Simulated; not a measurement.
# Mo wire along [110], 9 atoms a period: bands by functional and under strain, part 2 of 4

What gap, if any, does the Mo wire along [110], 9 atoms a period have, and how does it change with the functional and under strain?

DFT PBE, plane waves, PAW; relaxation of a wire's period (the session's first sound run).

So far. Step 2 (Relaxing the period): The cell's length comes to 4.090 Å with spin left out.

## Step 3: The wire at its relaxed period

This step: DFT PBE, plane waves, PAW; channels and complex bands of a perfect wire.

At the relaxed period the Bloch states of the perfect wire are found at each energy: those that move forward count the open channels, and those that decay describe how a disturbance dies away inside the wire itself. An energy step of 0.035 eV is under the 0.039 eV that the program asks for its thermal average at 300 K.

File input.yaml:

```yaml
crystal:
  lattice:
    - [9.96, 0.0, 0.0]
    - [0.0, 11.269, 0.0]
    - [0.0, 0.0, 4.0901734112]
  atoms:
    - { symbol: Mo, position: [0.351475059, 0.680296505, 0.0] }
    - { symbol: Mo, position: [0.5, 0.499996222, 0.0] }
    - { symbol: Mo, position: [0.648524941, 0.680296505, 0.0] }
    - { symbol: Mo, position: [0.34543105, 0.499996222, 0.5] }
    - { symbol: Mo, position: [0.5, 0.302142168, 0.5] }
    - { symbol: Mo, position: [0.5, 0.697850276, 0.5] }
    - { symbol: Mo, position: [0.65456895, 0.499996222, 0.5] }
    - { symbol: Mo, position: [0.351475059, 0.319695939, 0.0] }
    - { symbol: Mo, position: [0.648524941, 0.319695939, 0.0] }
kpoints:
  mp_grid: { grid: [1, 1, 20] }
  band_path: { path: ["Γ", Z], npoints: 50 }
scf:
  occupations: { method: fermi_dirac, width: 0.05 }
hamiltonian:
  xc: pbe
output:
  transmission:
    e_range: [-2, 2]
    de: 0.035
    kmesh: [1, 1]
    reduced_basis: true
    leads: [[0, 0]]
  dos: { e_range: [-5, 4] }
  write_potential: true
  write_density: true
  volumetric_format: npy
  elf: true
```

Command:

```bash
$ dft run input.yaml --threads 8 --pin off --max-ram 16384MiB --backend cpu --events-out ev --progress --plain --runs-dir out
```

Numbers of over 12 decimals in the logs are rounded to 6 here.

Log:

```text
[...]
Crystal: 9 atoms, lattice volume = 459.078 Å³
Basis set: ecut = 420 eV, 8953 PW (Γ)
Bands: 76, of which v1, the nominal top of the filled ones, is band 63 counted from 1 (62 counted from 0)
Symmetry: 8 space group operations
[...]
k-points: 11 of 20
[...]
SCF iter   1: F=—  HF=-44586.670803 eV  |F-HF|=—  |Δ(HF+E_count)|=         —  Δρ=8.16e-3  dr2=7.85e-1  ethr=1.77e-3  ⟨swp⟩=8.8  Hψ=3824  notcnv=0
[...]
SCF iter  10: F=-44586.615090 eV  HF=-44586.615090 eV  |F-HF|=1.02e-10  |Δ(HF+E_count)|=   6.80e-8  Δρ=1.64e-6  dr2=2.31e-8  ethr=7.94e-11  ⟨swp⟩=7.3  Hψ=2174  notcnv=0
SCF 1 converged in 10 iterations: F = -44586.615090 eV  dr2 = 2.31e-8
[...]
NSCF: frozen V_eff on 51 k-points
transmission: 6 of 36 steps passed
transmission: 12 of 36 steps passed
[...]
transmission: 36 of 36 steps passed
WARN: The output density's exchange-correlation potential varies sharply where the density is thin. Do not read a vacuum level from v_tot or v_xc, or from such a field of the output density. On a cell that repeats whose density bears no net charge and no dipole along the vacuum's axis use v_es (v_loc + v_h of the components); under efield.dipole_correction with no amplitude use v_es + v_field, which holds any externa [...]
SCF converged after 10 iterations
Free energy (F): -44586.615090 eV
[...]
Internal energy: -44586.514804 eV  (E = F + TS)
E sigma→0 (E₀):  -44586.564947 eV
Entropy (-TS):   -0.100286 eV (-11.143 meV/atom)
Fermi energy:    3.954839 eV
[...]
--- Band table (eV; the first three rows and the last of 11) ---
  k-point 0: bands = [... 59 lower, 3.3111, 3.6963, 3.7532, 3.8786, 4.0608, 4.1002, 4.1498, 4.3648, ... 9 higher]
  k-point 1: bands = [... 59 lower, 3.2846, 3.7168, 3.7613, 3.7781, 3.9549, 4.1666, 4.3674, 4.4066, ... 9 higher]
  k-point 2: bands = [... 59 lower, 3.1498, 3.6004, 3.7651, 3.7905, 4.0799, 4.2589, 4.3729, 4.4941, ... 9 higher]
  k-point 10: bands = [... 59 lower, 3.2825, 3.3167, 3.7625, 3.7952, 3.8211, 4.4522, 4.5657, 4.5977, ... 9 higher]
--- Transmission ---
  basis      : 989 plane waves across, 6 finite elements along
  points     : 1, standing for a mesh of 1 x 1
  filling    : by the input's occupations and mesh, since the crystals that have channels conduct as metals do. If one of these is a semiconductor, that mesh has misplaced its level
  energies   : 115 from -2.000000 to 1.990000 eV about the Fermi level, 0.035000 eV apart; the leads are filled to 0.000000 eV, and channels, transmission and decay are at -0.005000 eV
  crystal 0  : Mo9, at the sites [0, 0], period 4.0902 Å: whole cells are its period
    offset         : up to 0.0000 Å between an atom of the period and one for which it stands
    filled         : 14.4 meV over the level at which it is neutral
    channels       : 5.000000e0 a spin
    conductance    : 3.5011e14 S/m² at 300 K; may be off by some 0.0 % by where its bands' edges are placed, 1.5 % from the distance to neutral
```

Wall time 4.6 min (8 threads of Intel Xeon Platinum 8488C (Sapphire Rapids), shared host); peak memory 4.6 GiB; 30 min of CPU time.

This step gave:

| Quantity | Value |
| --- | --- |
| energy at zero smearing | -44586.5649 eV |
| channels at the energy nearest the Fermi level, one spin | 5 |
| conductance of the lead as this run defines it | 5.072 G₀ |
| band gap | 0 eV |

Open channels of the lead, one spin against energy, zero at the Fermi level:

```
energy (eV)  open channels of the lead, one spin
    -2.0000                                    1
    -1.7550                                    5
    -1.5100                                    8
    -1.2650                                   10
    -0.9850                                    7
    -0.7400                                    4
    -0.4950                                    3
    -0.2500                                    6
    -0.0050                                    5
     0.2400                                    4
     0.4850                                    5
     0.7650                                    7
     1.0100                                    8
     1.2550                                    8
     1.5000                                    8
     1.7450                                    6
```

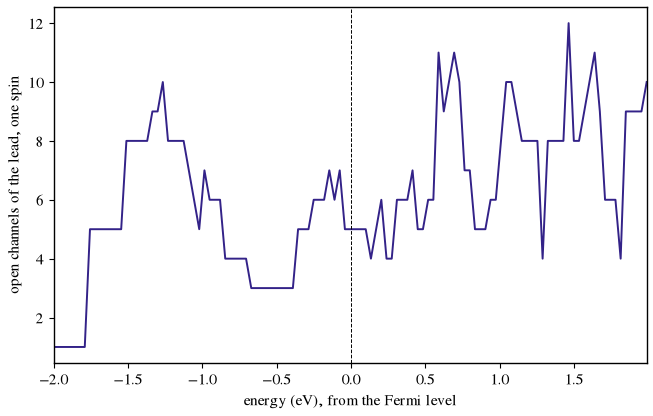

Open channels of the lead, one spin against energy.

The slowest values at each energy, most degenerate partners merged, listed up to 1.5 1/Å. Table of Im kz of the slowest decaying states by energy, zero at the Fermi level:

```
energy (eV)  decay 1 (Å⁻¹)  decay 2 (Å⁻¹)  decay 3 (Å⁻¹)  decay 4 (Å⁻¹)
     -2.000         0.0699          0.101          0.124          0.138
     -1.510          0.116          0.148          0.171          0.193
     -0.985         0.0434          0.131          0.143          0.179
     -0.495          0.115          0.122          0.126          0.126
     -0.005         0.0326          0.107          0.126          0.190
      0.485         0.0276         0.0871         0.0951          0.126
      1.010        0.00829          0.103          0.111          0.117
      1.500         0.0178         0.0604         0.0962          0.106
```

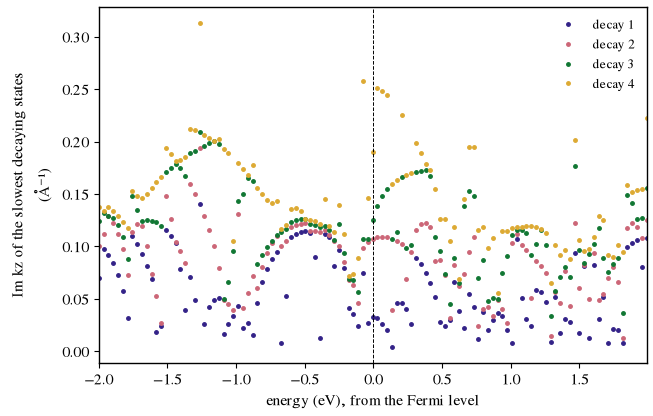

Im kz of the slowest decaying states, plotted against energy.

The electronic bands at the labelled points (eV, zero at the Fermi level):

```
point  band 60  band 61  band 62  band 63  band 64  band 65  band 66  band 67
    Γ    -0.64    -0.26    -0.20    -0.08     0.11     0.15     0.20     0.41
    Z    -0.67    -0.64    -0.19    -0.16    -0.13     0.50     0.61     0.64
```

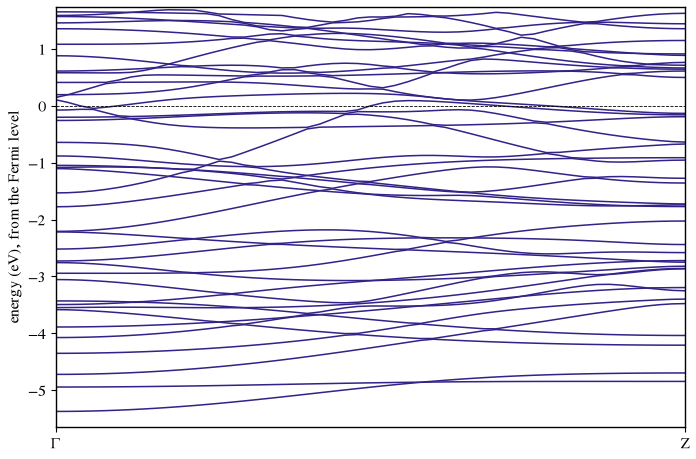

Electronic bands along the path.

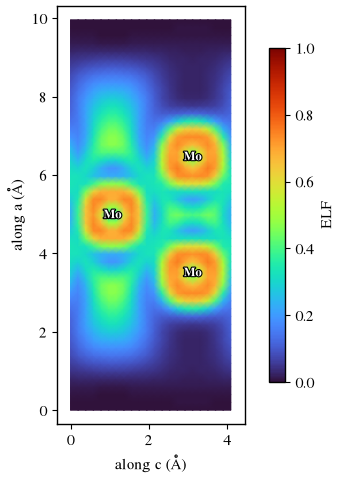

ELF in the ca plane at fractional y = 0.302, with atoms of Mo within 0.2 Å of it. It is the smooth field of the valence electrons, not physical close to the nuclei. The map starts off the cell's origin, so that atoms lie inside it.

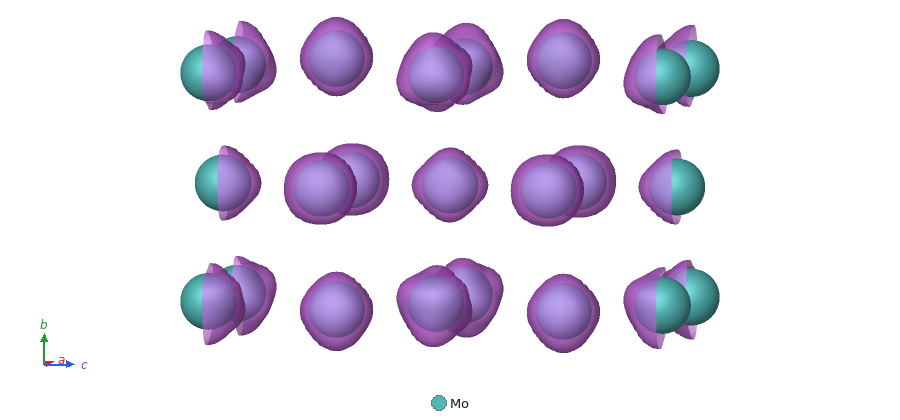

Surface of ELF = 0.69. 1×1×2 cells are drawn.

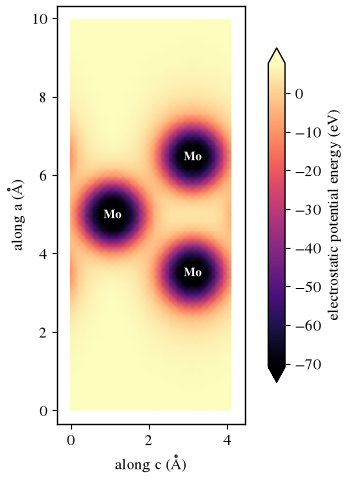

Electrostatic potential energy in the ca plane at fractional y = 0.302, with atoms of Mo within 0.2 Å of it. With pseudopotentials it is smooth inside the atoms' cores, unlike the true potential. The map starts off the cell's origin, so that atoms lie inside it.

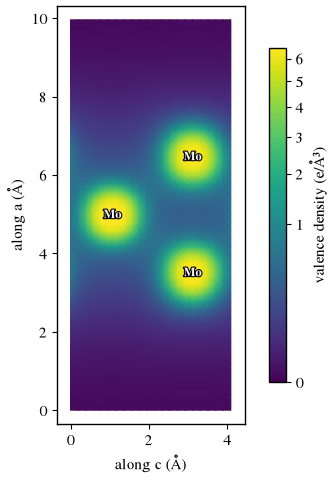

Valence density in the ca plane at fractional y = 0.302, with atoms of Mo within 0.2 Å of it. It is the smooth field of the valence electrons, not physical close to the nuclei. The map starts off the cell's origin, so that atoms lie inside it. The colour scale is stretched toward low values.

By hand: the program gives 3.5011 × 10^14 S/m² over the cell's cross-section of 112.24 Å² = 1.122 × 10^-18 m², so one cell conducts 3.930 × 10^-4 S. Divided by G0 = 2e²/h = 7.748 × 10^-5 S this is 5.07 G0, a resistance of 2.54 kΩ.

At the computed energy nearest the Fermi level there are 5 channels a spin, and the thermal average gives 5.07 G₀.

## Step 4: Another level of theory, level LDA, cutoff 420 eV

This step: DFT LDA, plane waves, PAW; bands of a perfect wire at the PBE geometry.

The atoms stay at the PBE geometry and the functional changes. At fixed atoms LDA and the gradient-corrected functionals usually give like bands; this run checks that. Against the first PBE run of this kind, the mesh along the wire has 15 points against 20.

input.yaml, the sections that differ from step 3:

```yaml
kpoints:
  mp_grid: { grid: [1, 1, 15] }
  band_path: { path: ["Γ", Z], npoints: 50 }
hamiltonian:
  xc: lda
# crystal, scf: as in step 3
# output: removed
```

Log:

```text
[...]
Crystal: 9 atoms, lattice volume = 459.078 Å³
Basis set: ecut = 420 eV, 8953 PW (Γ)
Bands: 76, of which v1, the nominal top of the filled ones, is band 63 counted from 1 (62 counted from 0)
Symmetry: 8 space group operations
[...]
k-points: 8 of 15
[...]
SCF iter   1: F=—  HF=-43565.956401 eV  |F-HF|=—  |Δ(HF+E_count)|=         —  Δρ=8.57e-3  dr2=7.09e-1  ethr=1.77e-3  ⟨swp⟩=8.6  Hψ=2770  notcnv=0
[...]
SCF iter  10: F=-43565.875218 eV  HF=-43565.875218 eV  |F-HF|=7.14e-9  |Δ(HF+E_count)|=   6.77e-9  Δρ=1.19e-6  dr2=1.24e-8  ethr=7.94e-11  ⟨swp⟩=2.0  Hψ=1097  notcnv=0
SCF 1 converged in 10 iterations: F = -43565.875218 eV  dr2 = 1.24e-8
[...]
SCF converged after 10 iterations
Free energy (F): -43565.875218 eV
[...]
Internal energy: -43565.772224 eV  (E = F + TS)
E sigma→0 (E₀):  -43565.823721 eV
Entropy (-TS):   -0.102994 eV (-11.444 meV/atom)
Fermi energy:    3.668728 eV
[...]
--- Band table (eV; the first three rows and the last of 8) ---
  k-point 0: bands = [... 59 lower, 3.0060, 3.4079, 3.4607, 3.5848, 3.7566, 3.8233, 3.8285, 4.0432, ... 9 higher]
  k-point 1: bands = [... 59 lower, 2.9538, 3.4062, 3.4446, 3.4776, 3.7046, 3.8667, 4.0470, 4.1883, ... 9 higher]
  k-point 2: bands = [... 59 lower, 2.7184, 3.2706, 3.5148, 3.5266, 3.8085, 4.0468, 4.0954, 4.1820, ... 9 higher]
  k-point 7: bands = [... 59 lower, 2.9676, 3.0892, 3.4654, 3.5024, 3.5677, 4.1824, 4.2460, 4.3088, ... 9 higher]
```

The job ended after 7.2 s (8 threads; peak memory 2 GiB; 53 s of CPU time).

Numbers from this step:

```
energy at zero smearing : -43565.8237 eV
```

The electronic bands at the labelled points (eV, zero at the Fermi level):

```
point  band 60  band 61  band 62  band 63  band 64  band 65  band 66  band 67
    Γ    -0.66    -0.26    -0.21    -0.08     0.09     0.15     0.16     0.37
    Z    -0.67    -0.63    -0.19    -0.18    -0.12     0.48     0.60     0.63
```

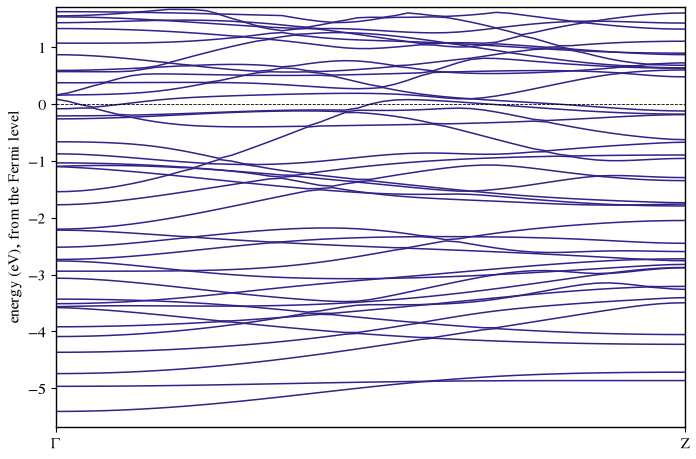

Electronic bands along the path.

Bands cross the Fermi level, as under PBE at the relaxed period.

## Step 5: Another level of theory, level PBEsol, cutoff 420 eV

This step: DFT PBEsol, plane waves, PAW; bands of a perfect wire at the PBE geometry.

The atoms stay at the PBE geometry and the functional changes. At fixed atoms LDA and the gradient-corrected functionals usually give like bands; this run checks that. Against the first PBE run of this kind, the mesh along the wire has 15 points against 20.

Changes to input.yaml since step 4:

```diff
@@ -21,2 +21,2 @@
 hamiltonian:
-  xc: lda
+  xc: pbesol
```

Log:

```text
[...]
Crystal: 9 atoms, lattice volume = 459.078 Å³
Basis set: ecut = 420 eV, 8953 PW (Γ)
Bands: 76, of which v1, the nominal top of the filled ones, is band 63 counted from 1 (62 counted from 0)
Symmetry: 8 space group operations
[...]
k-points: 8 of 15
[...]
--- Band table (eV; the first three rows and the last of 8) ---
  k-point 0: bands = [... 59 lower, 3.2100, 3.6119, 3.6551, 3.7810, 3.9686, 4.0132, 4.0583, 4.2650, ... 9 higher]
  k-point 1: bands = [... 59 lower, 3.1565, 3.6048, 3.6470, 3.6714, 3.9039, 4.0915, 4.2690, 4.4016, ... 9 higher]
  k-point 2: bands = [... 59 lower, 2.8960, 3.4691, 3.7140, 3.7197, 4.0286, 4.2691, 4.2949, 4.3900, ... 9 higher]
  k-point 7: bands = [... 59 lower, 3.1508, 3.2729, 3.6503, 3.7062, 3.7579, 4.3862, 4.4396, 4.5084, ... 9 higher]
[key lines of the parts left out:]
SCF converged after 10 iterations
Free energy (F): -44057.992657 eV
Fermi energy:    3.865504 eV
```

Wall time 7.2 s (8 threads); peak memory 2 GiB.

The electronic bands at the labelled points (eV, zero at the Fermi level):

```
point  band 60  band 61  band 62  band 63  band 64  band 65  band 66  band 67
    Γ    -0.66    -0.25    -0.21    -0.08     0.10     0.15     0.19     0.40
    Z    -0.68    -0.64    -0.20    -0.17    -0.13     0.48     0.60     0.63
```

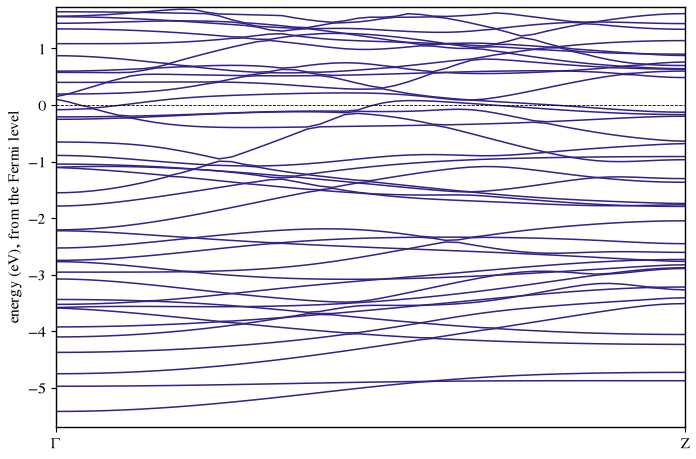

Electronic bands along the path.

Bands cross the Fermi level, as under PBE at the relaxed period.

## Step 6: Levels at the same atoms, level r2SCAN, cutoff 500 eV

This step: DFT r2SCAN, plane waves, PAW; bands of a perfect wire at the PBE geometry.

The atoms stay at the PBE geometry and the functional changes. r2SCAN also reads the kinetic-energy density; it often gives larger moments and wider gaps than PBE, at a higher cost. Against the first PBE run of this kind, the cutoff is 500 eV against 420 and the mesh along the wire has 15 points against 20.

Changes to input.yaml since step 5:

```diff
@@ -21,2 +21,2 @@
 hamiltonian:
-  xc: pbesol
+  xc: r2scan
```

Log:

```text
[...]
Crystal: 9 atoms, lattice volume = 459.078 Å³
Basis set: ecut = 500 eV, 11743 PW (Γ), exchange–correlation on 300×360×120 points (64 copies of the dense FFT grid, shifted against one another)
Bands: 76, of which v1, the nominal top of the filled ones, is band 63 counted from 1 (62 counted from 0)
Symmetry: 8 space group operations
[...]
k-points: 8 of 15
[...]
--- Band table (eV; the first three rows and the last of 8) ---
  k-point 0: bands = [... 59 lower, 3.2735, 3.6350, 3.7205, 3.8535, 4.0192, 4.0432, 4.2303, 4.4538, ... 9 higher]
  k-point 1: bands = [... 59 lower, 3.2131, 3.6337, 3.6678, 3.7337, 3.9866, 4.2554, 4.4616, 4.4872, ... 9 higher]
  k-point 2: bands = [... 59 lower, 2.9259, 3.5068, 3.7317, 3.7859, 4.1700, 4.3952, 4.4836, 4.5278, ... 9 higher]
  k-point 7: bands = [... 59 lower, 3.1294, 3.2760, 3.6531, 3.7531, 3.8164, 4.5183, 4.5257, 4.6602, ... 9 higher]
[key lines of the parts left out:]
SCF converged after 10 iterations
Free energy (F): -44689.636759 eV
Fermi energy:    3.928764 eV
```

Elapsed: 14 s, on 8 threads; peak memory 3 GiB.

The electronic bands at the labelled points (eV, zero at the Fermi level):

```
point  band 60  band 61  band 62  band 63  band 64  band 65  band 66  band 67
    Γ    -0.66    -0.29    -0.21    -0.08     0.09     0.11     0.30     0.53
    Z    -0.73    -0.73    -0.26    -0.20    -0.12     0.55     0.63     0.72
```

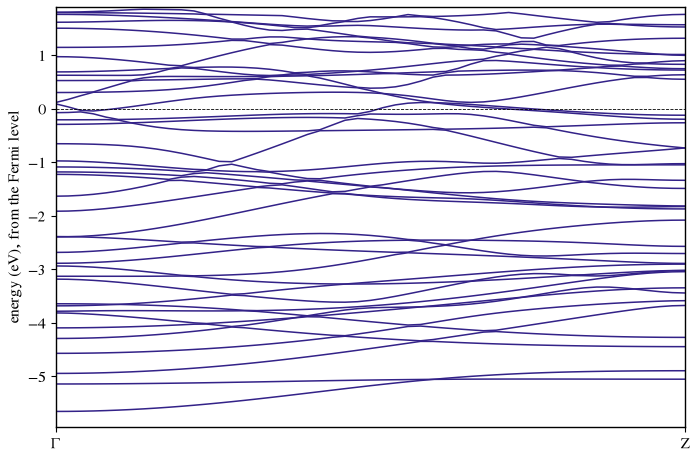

Electronic bands along the path.

Bands cross the Fermi level, as under PBE at the relaxed period.

[end of part 2 of 4]

[Logs are printed without paths, hosts, clocks, repeated set-up lines and the standing remarks that a program may print on its own settings, such as how far it seeks lower states.]

[Hosts, paths, dates, database ids (printed as entryN), source tags and the programs' standing remarks are cut or masked in the printed files.]
